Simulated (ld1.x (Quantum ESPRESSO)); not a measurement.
**Run report: Ac, pseudopotential generation**

Actinium (Ac, Z = 89), core [Xe] 4f14 5d10, reference valence 5f1 6s2 6p6 6d0 7s2 7p0, valence charge 11. Level asked for: ultrasoft potential, PBE, fully relativistic, made with ld1.x (Quantum ESPRESSO) 7.5.

**The input**
```
 &input
   title='Ac', zed=89., rel=2, dft='PBE', iswitch=3,
   config='[Rn] 5f1 6d0 7s2 7p0', rel_dist='average',
   nld=7, rlderiv=4.20, eminld=-5.0, emaxld=5.0, deld=0.02
 /
 &inputp
   pseudotype=3, tm=.true., lloc=-1, rcloc=3.80,
   nlcc=.false.,
   which_augfun='PSQ', rmatch_augfun=1.75,
   file_pseudopw='Ac.UPF', file_wfcaegen='ae.wfc', file_wfcncgen='nc.wfc', file_beta='beta', file_chi='chi', file_wfcusgen='us.wfc'
 /
8
6S  1  0   2.00   0.00  2.05  2.45  0.0
7S  2  0   2.00   0.00  2.05  2.45  0.0
6P  2  1   6.00   0.00  3.30  3.85  0.0
7P  3  1   0.00   0.00  3.30  3.85  0.0
6D  3  2   0.00   0.00  2.10  2.85  0.0
6D  3  2   0.00   0.75  2.10  2.85  0.0
5F  4  3   1.00   0.00  1.80  2.15  0.0
5F  4  3   0.00   1.05  1.80  2.15  0.0
 &test
   configts(1)='5f1 6s2 6p6 6d0 7s2 7p0'
 /
```

Command:
```bash
ld1.x < Ac.in > Ac.out
```

**Output**
```
     Program LD1 v.7.5
 classical turning point too close to mesh           7           0          -1
 classical turning point too close to mesh           7           1           1
 classical turning point too close to mesh           7           1          -2
 state nlj           5           3   2.5000000000000000       not converged
 state nlj           5           3   3.5000000000000000       not converged
 classical turning point too close to mesh           5           3           3
 classical turning point too close to mesh           5           3          -4
 classical turning point too close to mesh           5           3           3
 classical turning point too close to mesh           5           3          -4
 classical turning point too close to mesh           5           3          -4
 classical turning point too close to mesh           5           3           3
 classical turning point too close to mesh           5           3          -4
 classical turning point too close to mesh           5           3          -4
 classical turning point too close to mesh           5           3          -4
     --------------------------- All-electron run ----------------------------

     Ac
     dirac relativistic calculation

     atomic number is 89.00
     dft =PBE   lsd =0 sic =0 latt =0  beta=0.20 tr2=1.0E-14
     Exchange-correlation= PBE
                           (   1   4   3   4   0   0   0)
     mesh =1289 r(mesh) = 100.62127 a.u. xmin = -7.00 dx = 0.01250
     1 Ry =  13.60569312 eV, c = 137.03599908

     n l j   nl                  e(Ry)          e(Ha)          e(eV)
     Spin orbit split results
     1 0 0.5 1S 1( 2.00)     -7856.3282     -3928.1641   -106890.7907
     2 0 0.5 2S 1( 2.00)     -1448.6937      -724.3469    -19710.4825
     2 1 0.5 2P 1( 2.00)     -1395.0714      -697.5357    -18980.9137
     2 1 1.5 2P 1( 4.00)     -1156.0937      -578.0468    -15729.4560
     3 0 0.5 3S 1( 2.00)      -361.1262      -180.5631     -4913.3721
     3 1 0.5 3P 1( 2.00)      -336.8568      -168.4284     -4583.1697
     3 1 1.5 3P 1( 4.00)      -282.2850      -141.1425     -3840.6830
     4 0 0.5 4S 1( 2.00)       -89.6760       -44.8380     -1220.1046
     4 1 0.5 4P 1( 2.00)       -78.8707       -39.4353     -1073.0900
     4 1 1.5 4P 1( 4.00)       -64.8926       -32.4463      -882.9093
     3 2 1.5 3D 1( 4.00)      -243.5281      -121.7640     -3313.3683
     3 2 2.5 3D 1( 6.00)      -232.2763      -116.1382     -3160.2805
     5 0 0.5 5S 1( 2.00)       -19.1823        -9.5911      -260.9883
     5 1 0.5 5P 1( 2.00)       -15.1231        -7.5616      -205.7606
     5 1 1.5 5P 1( 4.00)       -11.9920        -5.9960      -163.1593
     4 2 1.5 4D 1( 4.00)       -47.5869       -23.7935      -647.4531
     4 2 2.5 4D 1( 6.00)       -44.9972       -22.4986      -612.2177
     6 0 0.5 6S 1( 2.00)        -2.9852        -1.4926       -40.6154
     5 2 1.5 5D 1( 4.00)        -6.0959        -3.0480       -82.9390
     5 2 2.5 5D 1( 6.00)        -5.6443        -2.8221       -76.7944
     4 3 2.5 4F 1( 6.00)       -22.3210       -11.1605      -303.6932
     4 3 3.5 4F 1( 8.00)       -21.6688       -10.8344      -294.8196
     6 1 0.5 6P 1( 2.00)        -1.8753        -0.9377       -25.5149
     6 1 1.5 6P 1( 4.00)        -1.3950        -0.6975       -18.9804
     5 3 2.5 5F 1( 0.43)        -0.0387        -0.0193        -0.5264
     5 3 3.5 5F 1( 0.57)        -0.0143        -0.0071        -0.1944
     6 2 1.5 6D 1( 0.00)        -0.2508        -0.1254        -3.4123
     6 2 2.5 6D 1( 0.00)        -0.2239        -0.1119        -3.0458
     7 0 0.5 7S 1( 2.00)        -0.3610        -0.1805        -4.9114
     7 1 0.5 7P 1( 0.00)        -0.1795        -0.0898        -2.4425
     7 1 1.5 7P 1( 0.00)        -0.1386        -0.0693        -1.8856
     Averaged results
     1 0     1S 1( 2.00)     -7856.3282     -3928.1641   -106890.7907
     2 0     2S 1( 2.00)     -1448.6937      -724.3469    -19710.4825
     2 1     2P 1( 6.00)     -1235.7529      -617.8765    -16813.2752
     3 0     3S 1( 2.00)      -361.1262      -180.5631     -4913.3721
     3 1     3P 1( 6.00)      -300.4756      -150.2378     -4088.1786
     4 0     4S 1( 2.00)       -89.6760       -44.8380     -1220.1046
     4 1     4P 1( 6.00)       -69.5520       -34.7760      -946.3029
     3 2     3D 1(10.00)      -236.7770      -118.3885     -3221.5156
     5 0     5S 1( 2.00)       -19.1823        -9.5911      -260.9883
     5 1     5P 1( 6.00)       -13.0357        -6.5178      -177.3597
     4 2     4D 1(10.00)       -46.0331       -23.0165      -626.3119
     6 0     6S 1( 2.00)        -2.9852        -1.4926       -40.6154
     5 2     5D 1(10.00)        -5.8249        -2.9125       -79.2523
     4 3     4F 1(14.00)       -21.9484       -10.9742      -298.6226
     6 1     6P 1( 6.00)        -1.5551        -0.7776       -21.1586
     5 3     5F 1( 1.00)        -0.0247        -0.0124        -0.3367
     6 2     6D 1( 0.00)        -0.2346        -0.1173        -3.1924
     7 0     7S 1( 2.00)        -0.3610        -0.1805        -4.9114
     7 1     7P 1( 0.00)        -0.1522        -0.0761        -2.0713

     final scf error:  6.9E-15 reached in 177 iterations

     Etot =  -51571.992459 Ry,  -25785.996230 Ha, -701672.703142 eV

     Ekin =   62206.577233 Ry,   31103.288617 Ha,  846363.600066 eV
     Encl = -132255.217077 Ry,  -66127.608538 Ha,-1799423.897463 eV
     Eh   =   19377.880235 Ry,    9688.940118 Ha,  263649.491853 eV
     Exc  =    -901.232851 Ry,    -450.616425 Ha,  -12261.897598 eV

     normalization and overlap integrals

     s(1S/1S) =  1.000000  <r> =   0.0143  <r2> =    0.0003  r(max) =   0.0086
     s(2S/2S) =  1.000000  <r> =   0.0594  <r2> =    0.0042  r(max) =   0.0510
     s(2P/2P) =  1.000000  <r> =   0.0483  <r2> =    0.0030  r(max) =   0.0373
     s(2P/2P) =  1.000000  <r> =   0.0581  <r2> =    0.0041  r(max) =   0.0456
     s(3S/3S) =  1.000000  <r> =   0.1545  <r2> =    0.0275  r(max) =   0.1439
     s(3P/3P) =  1.000000  <r> =   0.1455  <r2> =    0.0248  r(max) =   0.1335
     s(3P/3P) =  1.000000  <r> =   0.1632  <r2> =    0.0310  r(max) =   0.1494
     s(4S/4S) =  1.000000  <r> =   0.3374  <r2> =    0.1287  r(max) =   0.3203
     s(4P/4P) =  1.000000  <r> =   0.3365  <r2> =    0.1290  r(max) =   0.3163
     s(4P/4P) =  1.000000  <r> =   0.3724  <r2> =    0.1575  r(max) =   0.3495
     s(3D/3D) =  1.000000  <r> =   0.1410  <r2> =    0.0233  r(max) =   0.1164
     s(3D/3D) =  1.000000  <r> =   0.1463  <r2> =    0.0250  r(max) =   0.1208
     s(5S/5S) =  1.000000  <r> =   0.7149  <r2> =    0.5715  r(max) =   0.6780
     s(5P/5P) =  1.000000  <r> =   0.7483  <r2> =    0.6290  r(max) =   0.6951
     s(5P/5P) =  1.000000  <r> =   0.8286  <r2> =    0.7709  r(max) =   0.7683
     s(4D/4D) =  1.000000  <r> =   0.3710  <r2> =    0.1587  r(max) =   0.3409
     s(4D/4D) =  1.000000  <r> =   0.3819  <r2> =    0.1680  r(max) =   0.3495
     s(6S/6S) =  1.000000  <r> =   1.6120  <r2> =    2.9046  r(max) =   1.4716
     s(5D/5D) =  1.000000  <r> =   0.9467  <r2> =    1.0199  r(max) =   0.8491
     s(5D/5D) =  1.000000  <r> =   0.9766  <r2> =    1.0855  r(max) =   0.8705
     s(4F/4F) =  1.000000  <r> =   0.3761  <r2> =    0.1666  r(max) =   0.3009
     s(4F/4F) =  1.000000  <r> =   0.3817  <r2> =    0.1714  r(max) =   0.3046
     s(6P/6P) =  1.000000  <r> =   1.8240  <r2> =    3.7445  r(max) =   1.6264
     s(6P/6P) =  1.000000  <r> =   2.0681  <r2> =    4.8233  r(max) =   1.8200
     s(5F/5F) =  1.000000  <r> =   2.4551  <r2> =    9.5880  r(max) =   1.2826
     s(5F/5F) =  1.000000  <r> =  16.7706  <r2> =  509.5565  r(max) =   1.3150
     s(6D/6D) =  1.000000  <r> =   3.4494  <r2> =   14.0757  r(max) =   2.6153
     s(6D/6D) =  1.000000  <r> =   3.6377  <r2> =   15.6746  r(max) =   2.7493
     s(7S/7S) =  1.000000  <r> =   4.3033  <r2> =   20.8173  r(max) =   3.7579
     s(7P/7P) =  1.000000  <r> =   5.4995  <r2> =   34.3049  r(max) =   4.7061
     s(7P/7P) =  1.000000  <r> =   6.2501  <r2> =   44.3692  r(max) =   5.2665

     ------------------------ End of All-electron run ------------------------

     --------------------- Generating US pseudopotential ---------------------

      Generating local potential from pseudized AE potential:
      Matching radius rcloc =   3.8000

      Local pseudo, rcloc= 3.805 Estimated cut-off energy=     1.64 Ry

     Fully relativistic calculation: |psi|^2

     Wfc 6S LC norm =  0.99976178 SC norm =  0.00023822 missing  0.00000000

     Wfc 7S LC norm =  0.99996743 SC norm =  0.00003130 missing  0.00000127

     Wfc 6P LC norm =  0.99981496 SC norm =  0.00018503 missing  0.00000001

     Wfc 6P LC norm =  0.99985562 SC norm =  0.00014430 missing  0.00000008

     Wfc 7P LC norm =  0.99998084 SC norm =  0.00001903 missing  0.00000013

     Wfc 7P LC norm =  0.99998485 SC norm =  0.00001328 missing  0.00000187

     Wfc 6D LC norm =  0.99994888 SC norm =  0.00005110 missing  0.00000002

     Wfc 6D LC norm =  0.99995432 SC norm =  0.00004363 missing  0.00000205

     Wfc 5F LC norm =  0.99984677 SC norm =  0.00015316 missing  0.00000007

     Wfc 5F LC norm =  0.99993542 SC norm =  0.00006380 missing  0.00000079
      Wfc-us  6S rcutus= 2.426  Estimated cut-off energy=     9.31 Ry
      Wfc-us  7S rcutus= 2.426  Estimated cut-off energy=    18.40 Ry
      Wfc-us  6P rcutus= 3.805  Estimated cut-off energy=     6.26 Ry
      Wfc-us  6P rcutus= 3.805  Estimated cut-off energy=     6.10 Ry
      Wfc-us  7P rcutus= 3.805  Estimated cut-off energy=     4.86 Ry
      Wfc-us  7P rcutus= 3.805  Estimated cut-off energy=    11.44 Ry
      Wfc-us  6D rcutus= 2.819  Estimated cut-off energy=    14.06 Ry
      Wfc-us  6D rcutus= 2.819  Estimated cut-off energy=    13.98 Ry
      Wfc-us  6D rcutus= 2.819  Estimated cut-off energy=    17.03 Ry
      Wfc-us  6D rcutus= 2.819  Estimated cut-off energy=    16.52 Ry
      Wfc-us  5F rcutus= 2.141  Estimated cut-off energy=    34.05 Ry
      Wfc-us  5F rcutus= 2.141  Estimated cut-off energy=    33.96 Ry
      Wfc-us  5F rcutus= 2.141  Estimated cut-off energy=    48.28 Ry
      Wfc-us  5F rcutus= 2.141  Estimated cut-off energy=    46.38 Ry

     Q pseudized with Bessel functions
     Expected ecutrho=     194.3912 due to l1=  3   l2=  3

 %%%%%%%%%%%%%%%%%%%%%%%%%%%%%%%%%%%%%%%%%%%%%%%%%%%%%%%%%%%%%%%%%%%%%%%%%%%%%%
     Error in routine chargeps (1):
     negative rho
 %%%%%%%%%%%%%%%%%%%%%%%%%%%%%%%%%%%%%%%%%%%%%%%%%%%%%%%%%%%%%%%%%%%%%%%%%%%%%%

     stopping ...
```

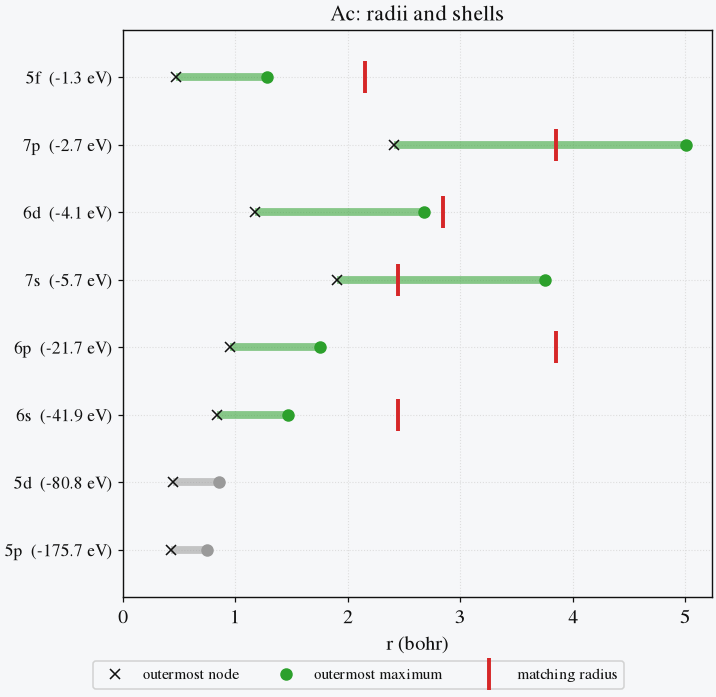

Outer shells of the all-electron reference atom: each bar runs from the outermost node (or the nucleus) to the outermost maximum of u(r); the tick is the radius chosen for the pseudo-wave. Shells without a tick have no pseudo-wave of their own. Levels, nodes and maxima are from ld1.x, scalar-relativistic.

- Radii against the shells: 6s: 2.45 bohr, outside the maximum; 6p: 3.85 bohr, outside the maximum; 7s: 2.45 bohr, between node and maximum; 6d: 2.85 bohr, outside the maximum; 7p: 3.85 bohr, between node and maximum; 5f: 2.15 bohr, outside the maximum.

**What the run reported**

| quantity | value |
| --- | --- |
| outcome | ended with an error |
| hardware | 1 CPU thread, shared host |
| wall time | 1.4 s |

**What went wrong**

The generator stopped with the message “chargeps: negative rho”. In words: the spherical valence density built from the smooth waves and the augmentation charge turned negative at some radius.
